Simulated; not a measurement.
| atom | x (Å) | y (Å) | z (Å) |
| --- | --- | --- | --- |
| C | -0.5159 | 0.4643 | -0.9857 |
| S | 0.0528 | -1.2471 | -0.8892 |
| H | -0.2459 | 1.0238 | -0.0911 |
| H | -1.6028 | 0.4193 | -1.0550 |
| H | -0.1321 | 0.9617 | -1.8755 |
| H | 1.3663 | -0.9820 | -0.8182 |
| N | 0.5387 | 0.0838 | 2.4919 |
| N | 0.5388 | -0.7239 | 3.2227 |

Geometry: PBE0-D4/def2-TZVP.

Level of theory: RKS PBE0-D4/def2-TZVPPD.

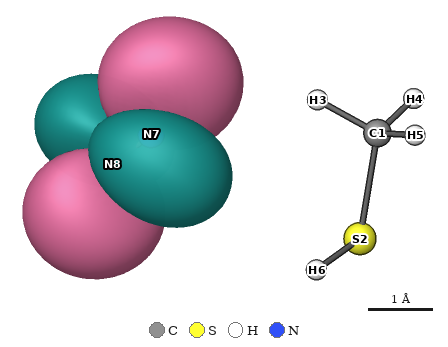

CH₄S···N₂. The LUMO at ±0.08 Å⁻³ᐟ² (teal and pink are the two phases), seen at a tilt.

**Where does this orbital lie, and at what energy?**

Its weight (Hirshfeld) is mainly on N8 (about 50 %) and N7 (about 50 %); π-antibonding (π*) across N8–N7. Its energy is −0.43 eV.

Run time: the PBE0-D4/def2-TZVPPD run behind this (8 atoms in its input) needed 2 s (wall time) on 4 threads of Intel Xeon Platinum 8259CL. The host was shared, and the program was a development build.
